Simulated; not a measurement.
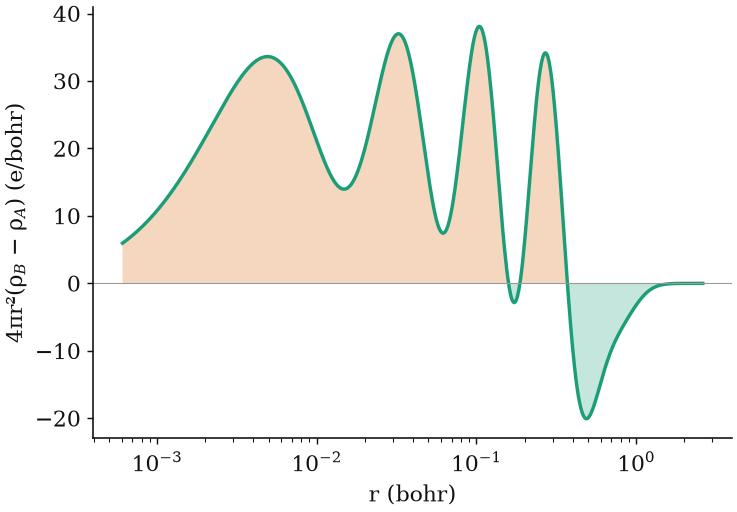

Two nuclei with the same 63 electrons, [Kr] 4d10 4f14 5s2 5p1 (open shells shared over both j by 2j + 1), were computed: Bi²⁰⁺; Np³⁰⁺. Computed with the in-house radial solver: Dirac Kohn-Sham, BLYP, spin-unpolarised, spherical densities, finite nucleus.

The plot shows the radial density of run B less that of run A; on the logarithmic r axis, areas aren't charges.

Which run is A and which is B? Where does the charge move?

Answer. A is Bi²⁰⁺; B is Np³⁰⁺. B holds 7.3 electrons more than A where the difference is positive (most at r = 0.10 bohr) and 7.3 electrons fewer where it is negative (most at r = 0.49 bohr), with no net change. The larger nuclear charge draws every shell in.

Time and hardware: of two timed runs behind this, the shorter needed 0.17 s of wall time and the longer 0.19 s, on one thread (processor not recorded).
